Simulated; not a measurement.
Nudged elastic band of TiSiNH₇ClO₂F (part 1 of 2)

The run: nudged elastic band of TiSiNH₇ClO₂F. Method and program: RKS PBE/def2-SVP.

It belongs to a series of runs on one base structure; here: band between the two ends. Figures and captions count atoms from 1; the log counts them from 0 in places.

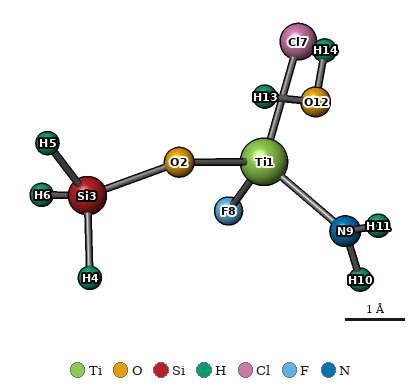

The input geometry (ball-and-stick view, seen at a tilt; atoms are numbered from 1 in the order of the input). Sticks mark near contacts.

Results in brief:

```tsv
quantity	value
outcome	converged
highest image above the start	0.667 eV
highest image above the end	0.298 eV
hardware	4 threads of Arm Neoverse V2, 24 GiB of memory available, shared host
wall time	5.8 min (CPU time 22 min)
peak memory	0.27 GiB
```

Whether the highest image is a saddle point, and of what order, was not checked.

Input:
```yaml
crystal:
  periodic: [false, false, false]
  atoms:
    - { symbol: Ti, position_ang: [-0.187083, -0.328306, 0.231118] }
    - { symbol: O, position_ang: [-0.534429, -0.669795, 1.997744] }
    - { symbol: Si, position_ang: [-1.500771, -0.284561, 3.320581] }
    - { symbol: H, position_ang: [-2.805173, -1.030514, 3.237952] }
    - { symbol: H, position_ang: [-0.778967, -0.697245, 4.575141] }
    - { symbol: H, position_ang: [-1.773577, 1.193963, 3.368229] }
    - { symbol: Cl, position_ang: [1.895868, 0.506926, -0.218461] }
    - { symbol: F, position_ang: [-1.2342, 1.032368, -0.118052] }
    - { symbol: "N", position_ang: [-0.913985, -1.519813, -1.007633] }
    - { symbol: H, position_ang: [-1.66453, -1.297947, -1.67002] }
    - { symbol: H, position_ang: [-0.622662, -2.501051, -1.057524] }
    - { symbol: O, position_ang: [1.140015, -2.236722, 0.636692] }
    - { symbol: H, position_ang: [1.010217, -2.225499, 1.608311] }
    - { symbol: H, position_ang: [2.002375, -1.785903, 0.496724] }
basis:
  gaussian: { orbitals: def2-SVP }
hamiltonian:
  xc: pbe
neb:
  order_check: false
  images: 5
  f_tol: 0.05
  max_iterations: 60
  final_atoms:
    - { symbol: Ti, position_ang: [-0.14521986, -0.84068514, 0.11388653] }
    - { symbol: O, position_ang: [0.1562302, -0.44798033, 2.43393594] }
    - { symbol: Si, position_ang: [-1.11171762, -0.00758404, 3.49411035] }
    - { symbol: H, position_ang: [-2.22322754, -1.01832096, 3.48542782] }
    - { symbol: H, position_ang: [-0.555853, 0.08045922, 4.8893641] }
    - { symbol: H, position_ang: [-1.57803361, 1.33671992, 3.04002426] }
    - { symbol: Cl, position_ang: [1.44182734, 0.69010154, -0.26600761] }
    - { symbol: F, position_ang: [-1.81206875, -0.41301036, 0.5799337] }
    - { symbol: "N", position_ang: [-0.52349124, -1.36213552, -1.64289646] }
    - { symbol: H, position_ang: [-1.47439778, -1.52788731, -1.99251742] }
    - { symbol: H, position_ang: [0.15527041, -1.41120666, -2.41109872] }
    - { symbol: O, position_ang: [0.52148748, -2.3929233, 0.85047408] }
    - { symbol: H, position_ang: [0.65152693, -3.17753096, 0.28871741] }
    - { symbol: H, position_ang: [0.53076505, -1.35211511, 2.53744802] }
  initial_path:
    images:
      - { positions_ang: [[-0.187083, -0.328306, 0.231118], [-0.534429, -0.669795, 1.997744], [-1.500771, -0.284561, 3.320581], [-2.805173, -1.030514, 3.237952], [-0.778967, -0.697245, 4.575141], [-1.773577, 1.193963, 3.368229], [1.895868, 0.506926, -0.218461], [-1.2342, 1.032368, -0.118052], [-0.913985, -1.519813, -1.007633], [-1.66453, -1.297947, -1.67002], [-0.622662, -2.501051, -1.057524], [1.140015, -2.236722, 0.636692], [1.010217, -2.225499, 1.608311], [2.002375, -1.785903, 0.496724]] }
      - { positions_ang: [[-0.12340979, -0.22224665, 0.15201449], [-0.36224032, -0.44068141, 2.0863407], [-1.44669594, -0.31896268, 3.28688982], [-2.61976457, -1.09964113, 2.9779136], [-0.81264339, -0.83357236, 4.51839821], [-1.86108488, 1.07201938, 3.45473089], [2.0126602, 0.33726189, -0.40365722], [-1.11069528, 1.17783388, -0.29271149], [-0.92485581, -1.58220554, -0.8986605], [-1.60406965, -1.63836815, -1.11395427], [-0.71489799, -2.32351271, -1.27394874], [1.14985714, -2.07506153, 0.6665685], [0.87697196, -2.34672076, 1.28775805], [1.57396631, -1.55024123, 0.95311994]] }
      - { positions_ang: [[-0.05973659, -0.1161873, 0.07291098], [-0.19005163, -0.21156782, 2.1749374], [-1.39262088, -0.35336435, 3.25319863], [-2.43435614, -1.16876825, 2.71787521], [-0.84631978, -0.96989972, 4.46165541], [-1.94859276, 0.95007576, 3.54123278], [2.1294524, 0.16759777, -0.58885343], [-0.98719056, 1.32329976, -0.46737097], [-0.93572662, -1.64459807, -0.78968799], [-1.5436093, -1.9787893, -0.55788853], [-0.80713398, -2.14597441, -1.49037348], [1.15969928, -1.91340106, 0.696445], [0.74372692, -2.46794253, 0.9672051], [1.14555763, -1.31457947, 1.40951589]] }
      - { positions_ang: [[0.00393662, -0.01012795, -0.00619253], [-0.01786295, 0.01754577, 2.2635341], [-1.33854581, -0.38776603, 3.21950745], [-2.24894771, -1.23789538, 2.45783681], [-0.87999617, -1.10622708, 4.40491262], [-2.03610064, 0.82813213, 3.62773467], [2.24624461, -0.00206634, -0.77404965], [-0.86368584, 1.46876564, -0.64203046], [-0.94659743, -1.70699061, -0.68071549], [-1.48314895, -2.31921045, -0.0018228], [-0.89936997, -1.96843612, -1.70679822], [1.16954141, -1.7517406, 0.7263215], [0.61048188, -2.58916429, 0.64665216], [0.71714894, -1.0789177, 1.86591183]] }
      - { positions_ang: [[-0.04578221, -0.28698034, 0.03383383], [0.0401681, -0.13762959, 2.32033471], [-1.26293642, -0.2610387, 3.31104175], [-2.24037432, -1.16470391, 2.80036715], [-0.77194845, -0.71066498, 4.56639645], [-1.88341163, 0.99766139, 3.4318312], [1.97810552, 0.22865629, -0.6047023], [-1.17981348, 0.84150698, -0.23470907], [-0.80556203, -1.59203891, -1.00144248], [-1.48023189, -2.05543607, -0.66538767], [-0.54782317, -1.78269297, -1.94156505], [0.95352343, -1.96546816, 0.76770569], [0.62416356, -2.78528651, 0.52734058], [0.65502098, -1.16998351, 2.08975723]] }
      - { positions_ang: [[-0.09550103, -0.56383274, 0.07386018], [0.09819915, -0.29280496, 2.37713532], [-1.18732702, -0.13431137, 3.40257605], [-2.23180093, -1.09151243, 3.14289749], [-0.66390072, -0.31510288, 4.72788027], [-1.73072262, 1.16719066, 3.23592773], [1.70996643, 0.45937891, -0.43535495], [-1.49594112, 0.21424831, 0.17261232], [-0.66452664, -1.47708722, -1.32216947], [-1.47731484, -1.79166169, -1.32895255], [-0.19627638, -1.59694982, -2.17633189], [0.73750546, -2.17919573, 0.80908989], [0.63784525, -2.98140873, 0.408029], [0.59289302, -1.26104931, 2.31360262]] }
      - { positions_ang: [[-0.14521986, -0.84068514, 0.11388653], [0.1562302, -0.44798033, 2.43393594], [-1.11171762, -0.00758404, 3.49411035], [-2.22322754, -1.01832096, 3.48542782], [-0.555853, 0.08045922, 4.8893641], [-1.57803361, 1.33671992, 3.04002426], [1.44182734, 0.69010154, -0.26600761], [-1.81206875, -0.41301036, 0.5799337], [-0.52349124, -1.36213552, -1.64289646], [-1.47439778, -1.52788731, -1.99251742], [0.15527041, -1.41120666, -2.41109872], [0.52148748, -2.3929233, 0.85047408], [0.65152693, -3.17753096, 0.28871741], [0.53076505, -1.35211511, 2.53744802]] }
```

Launched with:
```bash
dft run input.yaml --threads 4 --pin off --max-ram 5120MiB --backend cpu --events-out ev --progress --plain --runs-dir out
```

Output:
```
Engine: dft, aarch64-unknown-linux-gnu
Functional definition: PBE
  parameter kappa = 0.804
  parameter beta = 0.06672455060314922
  exchange = pbe_x(kappa = kappa, mu = beta*pi^2/3)
  correlation = pbe_c(beta = beta)
1783 factors; their error is unknown
mean field evaluation 1: about -51878.7172 eV, gradient 1.0e2 eV
mean field evaluation 2: about -51405.8276 eV, gradient 4.5e2 eV
mean field evaluation 4: about -51877.9934 eV, gradient 1.1e2 eV
mean field evaluation 8: about -51898.7116 eV, gradient 3.1e-1 eV
mean field -51898.71223477 eV, -1907.2424964171 hartree, gradient 1.4e-5 eV, S^2 0.000000; 0 other end points of the search recorded, 0 dependent functions left out
the calculation of the forces begins
reference -51898.71233225 eV, -1907.2424999997 hartree; 46, 46 occupied and 112, 112 virtual orbitals, 1783 factors
1783 factors; their error is unknown
mean field evaluation 16: about -51877.5849 eV, gradient 9.5e1 eV
mean field -51898.34369794 eV, -1907.2289529383 hartree, gradient 2.1e-5 eV, S^2 0.000000; 0 other end points of the search recorded, 0 dependent functions left out
[... from here on the field's lines of each further geometry are left out, up to the last ...]
NEB iter   1: max|band force component| = 3.845e1 eV/Å  barrier→ = 11.9544 eV  barrier← = 11.5858 eV  Δτ_max = 0.2000 Å  (412 SCF iters)
NEB iter   2: max|band force component| = 3.587e0 eV/Å  barrier→ = 1.6738 eV  barrier← = 1.3053 eV  Δτ_max = 0.2000 Å  (196 SCF iters)
NEB iter   3: max|band force component| = 1.659e0 eV/Å  barrier→ = 1.1787 eV  barrier← = 0.8102 eV  Δτ_max = 0.1992 Å  (190 SCF iters)
NEB iter   4: max|band force component| = 1.136e0 eV/Å  barrier→ = 0.9118 eV  barrier← = 0.5432 eV  Δτ_max = 0.2000 Å  (185 SCF iters)
NEB iter   5: max|band force component| = 8.966e-1 eV/Å  barrier→ = 0.8494 eV  barrier← = 0.4809 eV  Δτ_max = 0.1961 Å  (179 SCF iters)
NEB iter   6: max|band force component| = 5.404e-1 eV/Å  barrier→ = 0.7872 eV  barrier← = 0.4186 eV  Δτ_max = 0.2000 Å  (180 SCF iters)
NEB iter   7: max|band force component| = 5.490e-1 eV/Å  barrier→ = 0.7398 eV  barrier← = 0.3713 eV  Δτ_max = 0.1945 Å  (185 SCF iters)
NEB iter   8: max|band force component| = 5.331e-1 eV/Å  barrier→ = 0.7013 eV  barrier← = 0.3327 eV  Δτ_max = 0.1993 Å  (176 SCF iters)
NEB iter   9: max|band force component| = 6.064e-1 eV/Å  barrier→ = 0.6707 eV  barrier← = 0.3022 eV  Δτ_max = 0.1006 Å  (186 SCF iters)
NEB iter  10: max|band force component| = 5.772e-1 eV/Å  barrier→ = 0.6451 eV  barrier← = 0.2766 eV  Δτ_max = 0.2000 Å  (165 SCF iters)
NEB iter  11: max|band force component| = 7.430e-1 eV/Å  barrier→ = 0.6260 eV  barrier← = 0.2575 eV  Δτ_max = 0.1004 Å  (190 SCF iters)
NEB iter  12: max|band force component| = 3.244e-1 eV/Å  barrier→ = 0.5953 eV  barrier← = 0.2268 eV  CI = image 4  Δτ_max = 0.2000 Å  (167 SCF iters)
NEB iter  13: max|band force component| = 7.633e-1 eV/Å  barrier→ = 0.6422 eV  barrier← = 0.2737 eV  CI = image 4  Δτ_max = 0.1027 Å  (191 SCF iters)
NEB iter  14: max|band force component| = 3.888e-1 eV/Å  barrier→ = 0.6788 eV  barrier← = 0.3103 eV  CI = image 4  Δτ_max = 0.2000 Å  (165 SCF iters)
NEB iter  15: max|band force component| = 3.859e-1 eV/Å  barrier→ = 0.7069 eV  barrier← = 0.3383 eV  CI = image 4  Δτ_max = 0.1007 Å  (182 SCF iters)
NEB iter  16: max|band force component| = 2.393e-1 eV/Å  barrier→ = 0.7008 eV  barrier← = 0.3323 eV  CI = image 4  Δτ_max = 0.1007 Å  (166 SCF iters)
NEB iter  17: max|band force component| = 1.938e-1 eV/Å  barrier→ = 0.6935 eV  barrier← = 0.3250 eV  CI = image 4  Δτ_max = 0.1001 Å  (165 SCF iters)
NEB iter  18: max|band force component| = 2.582e-1 eV/Å  barrier→ = 0.6875 eV  barrier← = 0.3189 eV  CI = image 4  Δτ_max = 0.0501 Å  (169 SCF iters)
NEB iter  19: max|band force component| = 1.804e-1 eV/Å  barrier→ = 0.6847 eV  barrier← = 0.3162 eV  CI = image 4  Δτ_max = 0.0501 Å  (167 SCF iters)
NEB iter  20: max|band force component| = 8.048e-2 eV/Å  barrier→ = 0.6810 eV  barrier← = 0.3124 eV  CI = image 4  Δτ_max = 0.0992 Å  (168 SCF iters)
NEB iter  21: max|band force component| = 9.111e-2 eV/Å  barrier→ = 0.6770 eV  barrier← = 0.3084 eV  CI = image 4  Δτ_max = 0.0502 Å  (168 SCF iters)
NEB iter  22: max|band force component| = 1.011e-1 eV/Å  barrier→ = 0.6741 eV  barrier← = 0.3056 eV  CI = image 4  Δτ_max = 0.0251 Å  (166 SCF iters)
NEB iter  23: max|band force component| = 5.708e-2 eV/Å  barrier→ = 0.6728 eV  barrier← = 0.3042 eV  CI = image 4  Δτ_max = 0.0502 Å  (166 SCF iters)
NEB iter  24: max|band force component| = 6.907e-2 eV/Å  barrier→ = 0.6708 eV  barrier← = 0.3023 eV  CI = image 4  Δτ_max = 0.0250 Å  (167 SCF iters)
NEB iter  25: max|band force component| = 2.800e-2 eV/Å  barrier→ = 0.6699 eV  barrier← = 0.3014 eV  CI = image 4  Δτ_max = 0.0437 Å  (169 SCF iters)
NEB iter  26: max|band force component| = 8.771e-2 eV/Å  barrier→ = 0.6687 eV  barrier← = 0.3002 eV  CI = image 4  Δτ_max = 0.0502 Å  (33 SCF iters)
NEB iter  27: max|band force component| = 4.301e-2 eV/Å  barrier→ = 0.6681 eV  barrier← = 0.2995 eV  CI = image 4  Δτ_max = 0.0501 Å  (262 SCF iters)
NEB iter  28: max|band force component| = 9.995e-2 eV/Å  barrier→ = 0.6676 eV  barrier← = 0.2991 eV  CI = image 4  Δτ_max = 0.0501 Å  (34 SCF iters)
NEB iter  29: max|band force component| = 1.040e-1 eV/Å  barrier→ = 0.6674 eV  barrier← = 0.2989 eV  CI = image 4  Δτ_max = 0.0500 Å  (169 SCF iters)
NEB iter  30: max|band force component| = 1.185e-1 eV/Å  barrier→ = 0.6671 eV  barrier← = 0.2986 eV  CI = image 4  Δτ_max = 0.0250 Å  (168 SCF iters)
the calculation of the forces begins
reference -51898.29135953 eV, -1907.2270295374 hartree; 46, 46 occupied and 112, 112 virtual orbitals, 1783 factors
1783 factors; their error is unknown
mean field -51898.04515491 eV, -1907.2179816845 hartree, gradient 2.4e-5 eV, S^2 0.000000; 1 other end points of the search recorded, 0 dependent functions left out
the calculation of the forces begins
reference -51898.04525473 eV, -1907.2179853529 hartree; 46, 46 occupied and 112, 112 virtual orbitals, 1783 factors
NEB iter  31: max|band force component| = 4.826e-2 eV/Å  barrier→ = 0.6671 eV  barrier← = 0.2985 eV  CI = image 4  Δτ_max = 0.0000 Å  (278 SCF iters)
```
